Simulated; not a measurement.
# Zn/BeO/Ru: conductance against the thickness of the layer, part 3 of 6

How fast does the current through Zn/BeO/Ru fall with each added layer? The lower electrode is Zn hcp(0001), the upper one Ru hcp(0001); the barrier is BeO wurtzite(0001) (whole bilayers). In the first transport cell, after relaxation, the nearest pair of electrode and barrier is Zn–O at 2.13 Å, along the normal, at the lower face and Ru–Be at 2.68 Å, along the normal, at the upper one. All share a net of side 2.685 Å, which strains the lower electrode by +0.9 %, the upper one by -1.3 % and the barrier by -0.9 %, against typed lattice constants near PBE's. The first steps treat the bulk electrodes alone.

PBE DFT, plane waves, PAW files (the session's first sound run).

So far. Step 4 (Relaxing the interfaces): The largest force component on a free atom ends at 0.017 eV/Å. At one or more of this run's solves the program warned of density in the dipole ramp over its bound, where dipole, forces and levels can be off.

## (5) T(E) of the junction

This step: PBE DFT, plane waves, PAW files; ballistic transmission by layer matching between semi-infinite leads.

System of this step: Zn/BeO/Ru. The cell holds 30 atoms: 11 Zn, 4 O, 4 Be and 11 Ru. Cell: a = 2.685 Å, b = 2.685 Å, c = 72.495 Å, α = 90.0°, β = 90.0°, γ = 120.0°. Regions: left electrode, 11 atoms (11 Zn); barrier, 8 atoms (4 O and 4 Be); right electrode, 11 atoms (11 Ru). Vacuum lies along c.

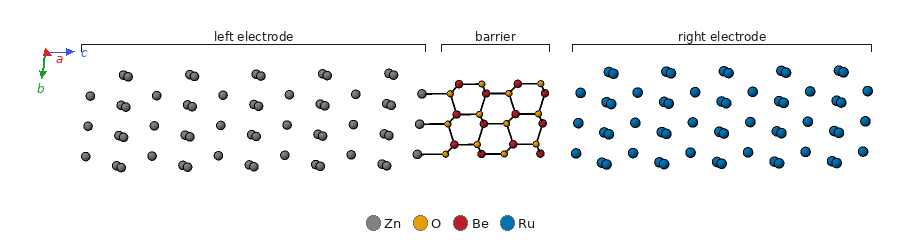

The cell of this step (zinc grey, oxygen orange, beryllium red, ruthenium blue). 1×3×1 cells are drawn. Some periodic images of atoms are drawn too.

The relaxed core is set between ideal electrode layers (this cell holds 8 atomic planes between the electrodes; where that differs from the relaxed slab, whole periods were copied in or cut out without a new relaxation), which the solver continues as semi-infinite leads. A wide energy window on a coarse mesh (18×18) shows where the Fermi level lies against the barrier's bands; the projected density of states shows how far the metals' states reach in.

Contents of input.yaml:

```yaml
crystal:
  lattice:
    - [2.685, 0.0, 0.0]
    - [-1.3425, 2.3252782092, 0.0]
    - [0.0, 0.0, 72.4947294225]
  atoms:
    - { symbol: Zn, position: [0.33333333, 0.66666667, 0.0965587437] }
    - { symbol: Zn, position: [0.0, 0.0, 0.1309971596] }
    - { symbol: Zn, position: [0.33333333, 0.66666667, 0.1654355754] }
    - { symbol: Zn, position: [0.0, 0.0, 0.1998739912] }
    - { symbol: Zn, position: [0.33333333, 0.66666667, 0.234312407] }
    - { symbol: Zn, position: [0.0, 0.0, 0.2687508229] }
    - { symbol: Zn, position: [0.33333333, 0.66666667, 0.3031892387] }
    - { symbol: Zn, position: [0.0, 0.0, 0.3376276545] }
    - { symbol: Zn, position: [0.33333333, 0.66666667, 0.3720660703] }
    - { symbol: Zn, position: [0.0, 0.0, 0.4065044861] }
    - { symbol: Zn, position: [0.33333333, 0.66666667, 0.4407684749] }
    - { symbol: O, position: [0.33333333, 0.66666667, 0.4701887808] }
    - { symbol: Be, position: [0.66666667, 0.33333333, 0.4768039776] }
    - { symbol: O, position: [0.66666667, 0.33333333, 0.5005726751] }
    - { symbol: Be, position: [0.33333333, 0.66666667, 0.5073839471] }
    - { symbol: O, position: [0.33333333, 0.66666667, 0.5310819852] }
    - { symbol: Be, position: [0.66666667, 0.33333333, 0.5379084756] }
    - { symbol: O, position: [0.66666667, 0.33333333, 0.5616992005] }
    - { symbol: Be, position: [0.33333333, 0.66666667, 0.5684640643] }
    - { symbol: Ru, position: [0.33333333, 0.66666667, 0.6054903618] }
    - { symbol: Ru, position: [0.0, 0.0, 0.6347774892] }
    - { symbol: Ru, position: [0.33333333, 0.66666667, 0.6646290189] }
    - { symbol: Ru, position: [0.0, 0.0, 0.6944805485] }
    - { symbol: Ru, position: [0.33333333, 0.66666667, 0.7243320782] }
    - { symbol: Ru, position: [0.0, 0.0, 0.7541836079] }
    - { symbol: Ru, position: [0.33333333, 0.66666667, 0.7840351376] }
    - { symbol: Ru, position: [0.0, 0.0, 0.8138866672] }
    - { symbol: Ru, position: [0.33333333, 0.66666667, 0.8437381969] }
    - { symbol: Ru, position: [0.0, 0.0, 0.8735897266] }
    - { symbol: Ru, position: [0.33333333, 0.66666667, 0.9034412563] }
kpoints:
  mp_grid: { grid: [12, 12, 1] }
scf:
  occupations: { method: fermi_dirac, width: 0.1 }
  max_iter: 150
hamiltonian:
  xc: pbe
output:
  transmission:
    kmesh: [18, 18]
    e_range: [-3, 3]
    de: 0.1
    leads: [[4, 6], [24, 26]]
  dos: { projected: true, e_range: [-6, 5], de: 0.05 }
  write_potential: true
  write_density: true
  volumetric_format: npy
  elf: true
```

Command:

```sh
$ dft run input.yaml --threads 4 --pin off --max-ram 10240MiB --backend cpu --events-out ev --progress --plain --runs-dir out
```

Numbers of over 12 decimals in the logs are rounded to 6 here.

Output:

```text
[...]
Crystal: 30 atoms, lattice volume = 452.612 Å³
Basis set: ecut = 420 eV, 8985 PW (Γ)
Bands: 204, of which v1, the nominal top of the filled ones, is band 170 counted from 1 (169 counted from 0)
Symmetry: 6 space group operations
[...]
k-points: 19 of 144 (time reversal used)
[...]
SCF iter   1: F=—  HF=-103827.277793 eV  |F-HF|=—  |Δ(HF+E_count)|=         —  Δρ=3.06e-2  dr2=1.49e3  ethr=1.77e-3  ⟨swp⟩=9.1  Hψ=18880  notcnv=0  defer=48
[...]
SCF iter  11: F=-103824.651992 eV  HF=-103824.651992 eV  |F-HF|=7.82e-8  |Δ(HF+E_count)|=   4.56e-8  Δρ=2.49e-6  dr2=7.94e-8  ethr=2.94e-11  ⟨swp⟩=12.9  Hψ=19582  notcnv=0
SCF 1 converged in 11 iterations: F = -103824.651992 eV  dr2 = 7.94e-8
[...]
transmission: 242 of 2405 steps passed
transmission: 482 of 2405 steps passed
[...]
transmission: 2405 of 2405 steps passed
WARN: The output density's exchange-correlation potential varies sharply where the density is thin. Do not read a vacuum level from v_tot or v_xc, or from such a field of the output density. On a cell that repeats whose density bears no net charge and no dipole along the vacuum's axis use v_es (v_loc + v_h of the components); under efield.dipole_correction with no amplitude use v_es + v_field, which holds any externa [...]
SCF converged after 11 iterations
Free energy (F): -103824.651992 eV
[...]
Internal energy: -103824.218601 eV  (E = F + TS)
E sigma→0 (E₀):  -103824.435296 eV
Entropy (-TS):   -0.433391 eV (-14.446 meV/atom)
Fermi energy:    12.143214 eV
[...]
--- Band table (eV; the first three rows and the last of 19) ---
  k-point 0: bands = [... 166 lower, 10.2068, 10.5598, 10.9014, 10.9710, 10.9710, 11.2352, 11.2352, 11.3483, ... 30 higher]
  k-point 1: bands = [... 166 lower, 10.3899, 10.4854, 10.7255, 10.8464, 10.9031, 11.0685, 11.1166, 11.1414, ... 30 higher]
  k-point 2: bands = [... 166 lower, 10.5132, 10.6183, 10.6201, 10.6370, 10.8367, 10.9032, 10.9653, 11.1296, ... 30 higher]
  k-point 18: bands = [... 166 lower, 12.6724, 12.7180, 12.7339, 12.7419, 12.8542, 12.9065, 13.0752, 13.1039, ... 30 higher]
--- Transmission ---
  basis      : 55 plane waves across, 65 finite elements along
  points     : 37, standing for a mesh of 18 x 18
  energies   : 61 from -3.000000 to 3.000000 eV about the Fermi level, 0.100000 eV apart; the leads are filled to 0.000000 eV, and channels, transmission and decay are at 0.000000 eV
  crystal 0  : Zn2, at the sites [4, 6], period 4.9932 Å, over 24.97 Å; its Hamiltonian steps by up to 31.1 meV: too much for a lead, lay more layers or, if its atoms are ordered, name the step of that order
    offset         : up to 0.0000 Å between an atom of the period and one for which it stands
    channels       : 7.006173e-1 a spin
    conductance    : none, the energies end too early or step too widely for 300 K: set another output.transmission.e_range or a lower de, or, where they end at an eighth of basis.ecutwfc, a higher one
    slowest decay  : 0.0497 /Å at (0.3333, 0.0000)
  crystal 1  : Ru2, at the sites [24, 26], period 4.3282 Å, over 21.64 Å; its Hamiltonian steps by up to 5.2 meV
[...]
channels       : 1.376543e0 a spin
[...]
slowest decay  : 0.0632 /Å at (0.2778, 0.0556)
  junction   : crystal 0 to crystal 1, 18.93 to 52.13 Å
    transmission   : 2.421307e-4 a spin
[...]
```

Run time: 2.8 min. Hardware: 4 threads of Arm Neoverse V2, shared host; peak memory 3.4 GiB; 11 min of CPU time.

This step gave:

```yaml
free_energy: -103824.6520 eV
fermi_energy: 12.14 eV
level_to_which_the_leads_are_filled: 0 eV from the Fermi level
transmission_at_the_fermi_level_a_spin_zone_mean: 2.42e-4
channels_of_the_lower_lead: 0.7006
channels_of_the_upper_lead: 1.377
potential_step_in_the_lower_lead: 31.1 meV
potential_step_in_the_upper_lead: 5.2 meV
```

One spin. Transmission, zone mean against energy, zero at the Fermi level:

```
energy (eV)  transmission, zone mean
    -3.0000                   0.0335
    -2.8000                   0.0145
    -2.6000                   0.0130
    -2.5000                  0.00843
    -2.3000                  0.00762
    -2.0000                  0.00294
    -1.8000                  0.00314
    -1.5000                  0.00188
    -1.3000                  0.00280
    -1.0000                   7.0e-4
    -0.8000                   2.4e-4
    -0.5000                   6.6e-4
    -0.3000                   4.3e-4
     0.0000                   2.4e-4
     0.2000                   8.9e-5
     0.5000                   6.8e-5
     0.7000                   5.9e-5
     1.0000                   5.3e-5
     1.2000                   5.1e-5
     1.5000                   7.9e-5
     1.7000                   8.2e-5
     2.0000                   8.1e-5
     2.2000                   9.3e-5
     2.5000                   5.8e-5
     2.7000                   5.9e-5
     3.0000                   8.5e-5
```

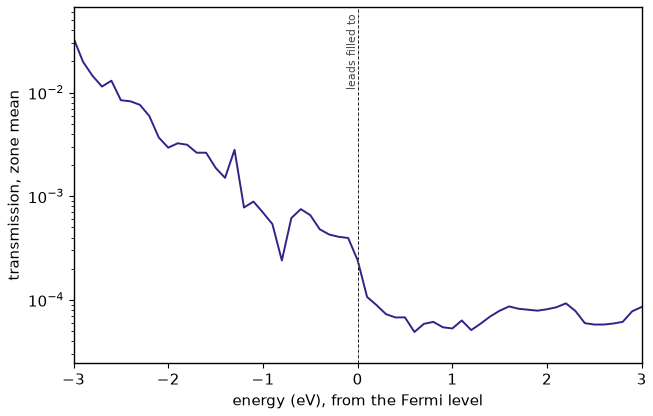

Transmission, zone mean, plotted against energy.

One spin. The open channels, zone mean by energy, zero at the Fermi level:

| energy (eV) | lower lead | upper lead |
| --- | --- | --- |
| -3.0000 | 0.818 | 1.79 |
| -2.8000 | 0.846 | 1.70 |
| -2.5000 | 0.883 | 1.60 |
| -2.3000 | 0.864 | 1.68 |
| -2.0000 | 0.910 | 1.61 |
| -1.8000 | 0.855 | 1.77 |
| -1.5000 | 0.781 | 1.73 |
| -1.3000 | 0.799 | 1.69 |
| -1.0000 | 0.873 | 1.51 |
| -0.8000 | 0.725 | 1.58 |
| -0.5000 | 0.688 | 1.62 |
| -0.3000 | 0.651 | 1.38 |
| 0.0000 | 0.701 | 1.38 |
| 0.2000 | 0.725 | 1.32 |
| 0.5000 | 0.818 | 1.36 |
| 0.7000 | 0.873 | 1.58 |
| 1.0000 | 0.991 | 1.91 |
| 1.2000 | 1.06 | 1.90 |
| 1.5000 | 1.21 | 1.86 |
| 1.7000 | 1.23 | 1.46 |
| 2.0000 | 1.19 | 0.556 |
| 2.2000 | 1.30 | 0.574 |
| 2.5000 | 1.29 | 0.630 |
| 2.7000 | 1.38 | 0.630 |
| 3.0000 | 1.42 | 0.759 |

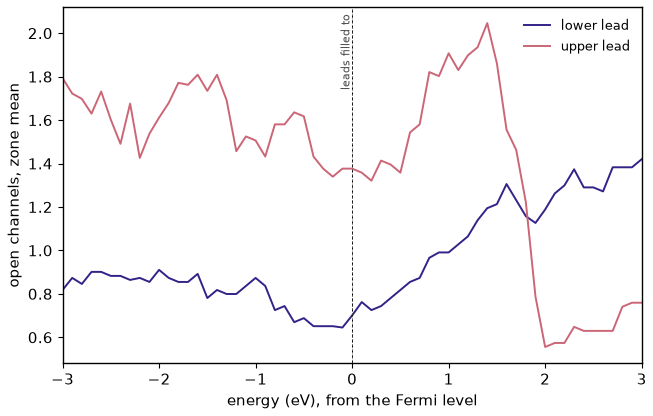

Open channels, zone mean against energy.

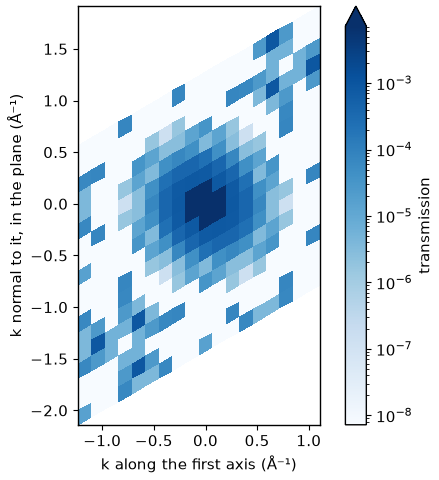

Transmission over k1 and k2. At 0.0000 eV from the Fermi level; zeros and values more than six decades under the largest are shown at that floor.

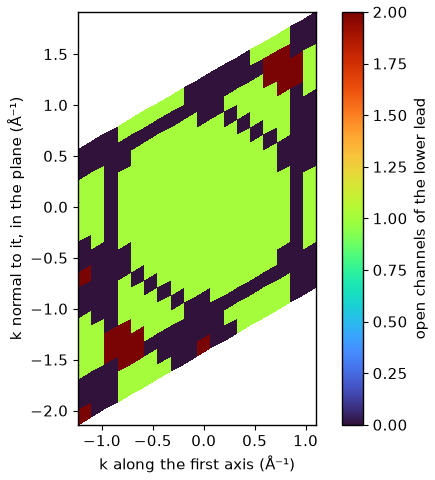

Open channels of the lower lead over k1 and k2. At 0.0000 eV from the Fermi level.

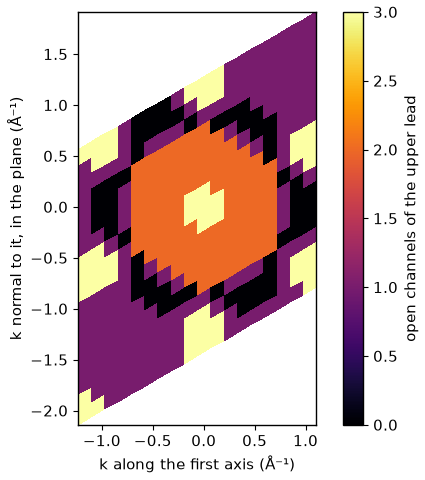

Open channels of the upper lead over k1 and k2. At 0.0000 eV from the Fermi level.

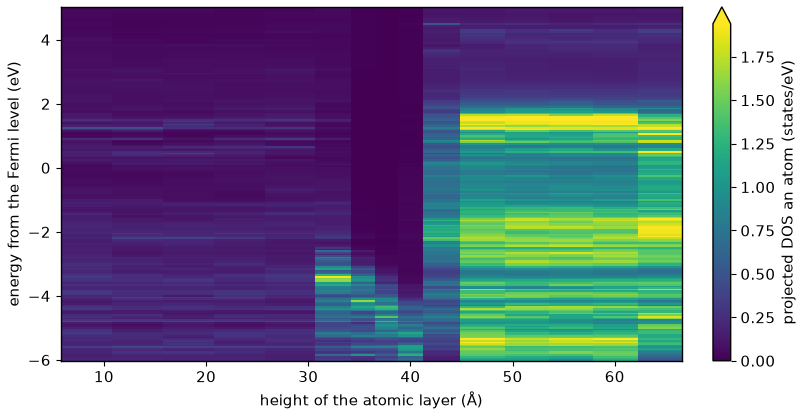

Projected DOS an atom over height of the atomic layer and energy from the Fermi level. Layers: Zn Zn Zn Zn Zn Zn Zn Zn Zn Zn Zn O Be O Be O Be O Be Ru Ru Ru Ru Ru Ru Ru Ru Ru Ru Ru; projections on atoms miss part of the total, and the computed bands can run out at the top of the range; a column is the mean of 2 neighbouring layers, the last of those left over.

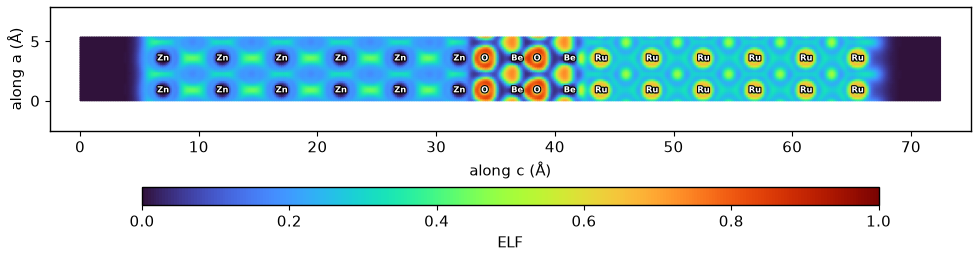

ELF in the ca plane at fractional y = 0.667, with atoms of Zn and O and Be and Ru within 0.2 Å of it. It is the smooth field of the valence electrons, not physical close to the nuclei.

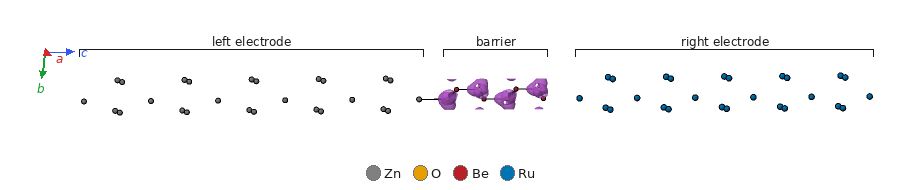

Surface of ELF = 0.8.

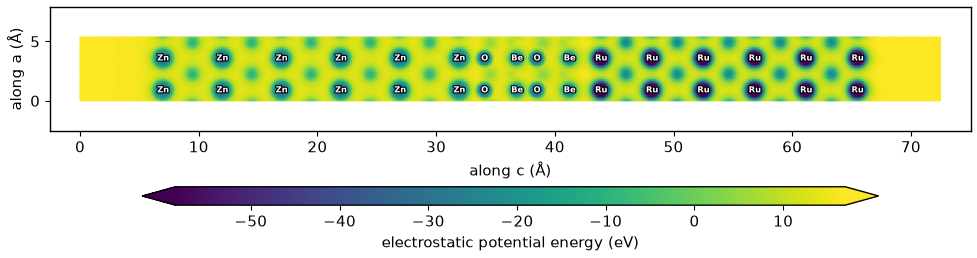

Electrostatic potential energy in the ca plane at fractional y = 0.667, with atoms of Zn and O and Be and Ru within 0.2 Å of it. With pseudopotentials it is smooth inside the atoms' cores, unlike the true potential.

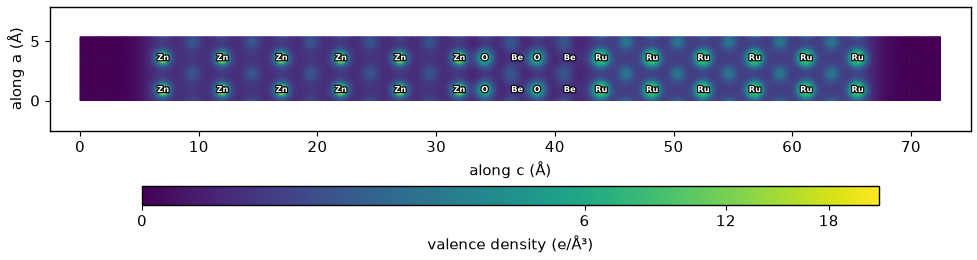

Valence density in the ca plane at fractional y = 0.667, with atoms of Zn and O and Be and Ru within 0.2 Å of it. It is the smooth field of the valence electrons, not physical close to the nuclei. The colour scale is stretched toward low values.

At the Fermi level the transmission is 2.4e-4, as a zone mean for one spin on this coarse mesh. At the Fermi level the layers of this cell's barrier hold from 1.9e-4 to 0.065 states an eV and atom. In the worse lead the potential repeats within 31 meV, which the program flags as too much for a lead, so G carries that doubt.

(Part 3 of 6 ends here.)

[Logs are printed without paths, hosts, clocks, repeated set-up lines and the standing remarks that a program may print on its own settings, such as how far it seeks lower states.]

[Hosts, paths, dates, database ids (printed as entryN), source tags and the programs' standing remarks are cut or masked in the printed files.]
